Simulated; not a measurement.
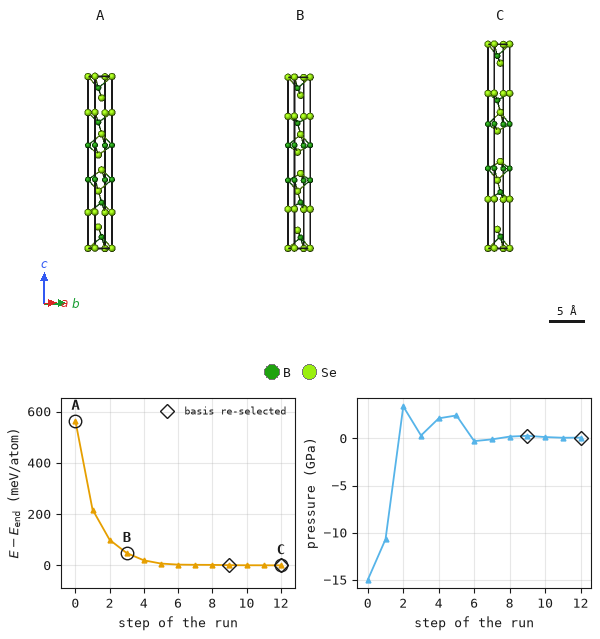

Frames of a relaxation of solid B$_{2}$Se$_{3}$ (built on the tetradymite_166 type) (coarse preliminary run), marked on the history of the run. The picture is a ball-and-stick view of the conventional cell (3 times the calculation's cell), seen from a free direction. Lengths and directions refer to the drawn axes.

Case: tetradymite type (R-3m, No. 166).

The calculation used DFT PBE, scalar-relativistic, plane waves, PAW. (plane-wave cutoff 420 eV; k-point mesh 6 × 6 × 6; occupations gaussian; smearing width 0.1 eV; no spin polarisation; cell and atoms relaxed; force threshold 0.04 eV/Å; at most 70 steps)

Q: Describe the path.

A: The largest moves relative to the cell, 0.93 Å, are those of Se atoms. Largest moves by element: Se 0.93 Å, B 0.26 Å. The volume changes by −2.9 %, with a = b 3.587 → 3.243 Å (−9.6 %), c 24.940 → 29.633 Å (+18.8 %). Near-neighbour distances that change, for instance: Se–Se 2.975 → 4.773 Å, Se–Se 3.718 → 3.321 Å, B–Se 2.514 → 2.134 Å, Se–Se 3.587 → 3.243 Å. Among the angles between lasting bonds that change: B–Se–B 91.0° → 98.9°, Se–B–Se 91.0° → 98.9°. The space group stays R-3m (No. 166). The energy falls by 564 meV per atom in 10 accepted moves (12 points after the start). Largest force component: 2.8 eV/Å at the start, 0.0089 eV/Å at the end. Pressure: −14.99 GPa at the start and 0.08 GPa at the end. At 2 points the geometry stayed and the basis and grid were re-selected for the new cell (energy shift of 1.1 meV per atom at most each time). Cost: 93 s on 1 thread of Arm Neoverse V1 (shared host), peak memory 0.39 GiB. Energy changes below include the shifts from bases selected anew. From step 0 to 3: Se atoms move most (0.47 Å), volume −15.0 %, energy −516 meV per atom. From step 3 to 12: Se atoms move most (0.36 Å), volume +14.2 %, energy −48.0 meV per atom.

```json
{"step": "0", "E − E(0), meV/atom": "0.00", "largest force component, eV/Å": "2.7620", "pressure, GPa": "-14.99", "volume, Å³/atom": "18.525", "note": ""}
{"step": "1", "E − E(0), meV/atom": "-345.85", "largest force component, eV/Å": "1.7807", "pressure, GPa": "-10.69", "volume, Å³/atom": "16.816", "note": ""}
{"step": "2", "E − E(0), meV/atom": "-464.02", "largest force component, eV/Å": "0.7943", "pressure, GPa": "3.39", "volume, Å³/atom": "15.097", "note": ""}
{"step": "3", "E − E(0), meV/atom": "-515.58", "largest force component, eV/Å": "0.2352", "pressure, GPa": "0.31", "volume, Å³/atom": "15.745", "note": ""}
{"step": "4", "E − E(0), meV/atom": "-543.98", "largest force component, eV/Å": "0.2891", "pressure, GPa": "2.13", "volume, Å³/atom": "15.673", "note": ""}
{"step": "5", "E − E(0), meV/atom": "-556.50", "largest force component, eV/Å": "0.2000", "pressure, GPa": "2.43", "volume, Å³/atom": "16.361", "note": ""}
{"step": "6", "E − E(0), meV/atom": "-560.64", "largest force component, eV/Å": "0.0903", "pressure, GPa": "-0.29", "volume, Å³/atom": "17.053", "note": ""}
{"step": "7", "E − E(0), meV/atom": "-561.40", "largest force component, eV/Å": "0.0235", "pressure, GPa": "-0.11", "volume, Å³/atom": "17.233", "note": ""}
{"step": "8", "E − E(0), meV/atom": "-561.69", "largest force component, eV/Å": "0.0150", "pressure, GPa": "0.19", "volume, Å³/atom": "17.400", "note": ""}
{"step": "9", "E − E(0), meV/atom": "-562.83", "largest force component, eV/Å": "0.0142", "pressure, GPa": "0.27", "volume, Å³/atom": "17.400", "note": "same geometry, new basis"}
{"step": "10", "E − E(0), meV/atom": "-563.18", "largest force component, eV/Å": "0.0171", "pressure, GPa": "0.14", "volume, Å³/atom": "17.704", "note": ""}
{"step": "11", "E − E(0), meV/atom": "-563.28", "largest force component, eV/Å": "0.0091", "pressure, GPa": "0.07", "volume, Å³/atom": "17.988", "note": ""}
{"step": "12", "E − E(0), meV/atom": "-563.53", "largest force component, eV/Å": "0.0089", "pressure, GPa": "0.08", "volume, Å³/atom": "17.988", "note": "same geometry, new basis"}
```
